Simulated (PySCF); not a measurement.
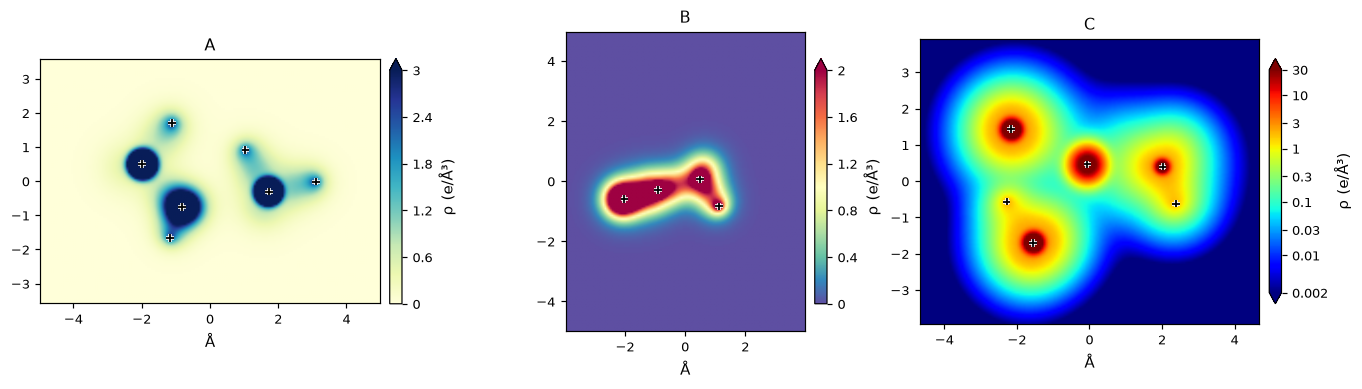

The total electron density of 3 systems, each on a plane through atoms (crosses mark nuclei in the plane).

All numbers below come from PySCF, wB97M-D3(BJ)/def2-TZVPD, SCF density, gas phase.

System 1: C2H3N···CO (SMILES CC#N.[C-]#[O+]), the plane of atoms C2, C1 and H5. Geometry: PBE0-D3(BJ)/def2-SVPD.

```xyz
8

C    -0.4454    0.1262    0.2095
C     0.9969    0.0530    0.0523
N     2.1445   -0.0041   -0.0738
H    -0.9435   -0.5312   -0.5160
H    -0.7314   -0.1855    1.2231
H    -0.7908    1.1563    0.0468
C    -2.5457   -1.8908   -2.2948
O    -3.1471   -2.4564   -3.0629
```

System 2: CH4Cl2Mg, the plane of atoms C1, Mg2 and Cl3. Geometry: PBE0-D3(BJ)/def2-SVPD.

```
atom    x (Å)    y (Å)    z (Å)
   C  -0.1620  -0.3052   0.8591
  Mg   0.6437   0.6519  -0.7970
  Cl   0.9722   1.1032  -3.0425
   H   0.0950   0.2251   1.7906
   H   0.2166  -1.3357   0.9576
   H  -1.2611  -0.3672   0.8113
  Cl   2.4315   2.5781  -0.6072
   H   2.1096   2.2861  -1.8911
```

System 3: H4OSi···H4P (SMILES O[SiH3].[PH4+]) (charge +1), the plane of atoms Si2, O1 and H3. Geometry: PBE0-D3(BJ)/def2-SVPD.

```yaml
atoms:
  - { symbol: O, position_ang: [-0.2063, -0.2009, 1.4828] }
  - { symbol: Si, position_ang: [0.0642, 0.9463, 0.2288] }
  - { symbol: H, position_ang: [-0.5455, -1.0571, 1.1999] }
  - { symbol: H, position_ang: [1.0904, 0.4207, -0.7054] }
  - { symbol: H, position_ang: [0.5715, 2.1142, 1.0055] }
  - { symbol: H, position_ang: [-1.2226, 1.2522, -0.4441] }
  - { symbol: P, position_ang: [0.2649, 0.3108, 3.9701] }
  - { symbol: H, position_ang: [-1.0845, -0.0650, 3.8990] }
  - { symbol: H, position_ang: [1.1176, -0.7455, 3.6172] }
  - { symbol: H, position_ang: [0.5236, 1.4609, 3.2060] }
  - { symbol: H, position_ang: [0.5364, 0.6317, 5.3187] }
```

Which map belongs to which system?

Answer. Panel A is system 3, H4OSi···H4P: the plane holds O, Si, H and P. P7···O1 (2.58 Å): the density falls to about 0.17 e/Å³ on the way. Panel B is system 1, C2H3N···CO: the plane holds C, N and H. C–N (1.16 Å): ρ is about 3.7 e/Å³ halfway. Panel C is system 2, CH4Cl2Mg: the plane holds C, Mg, Cl and H. C–Mg (2.08 Å): ρ is about 0.49 e/Å³ halfway.

Timing: 3 timed runs behind this (inputs of 8 to 11 atoms) took 32 to 52 s of wall time each, on one thread of Arm Neoverse V1 or Intel Xeon 6975P-C. The hosts were shared with other jobs, which can slow a run.
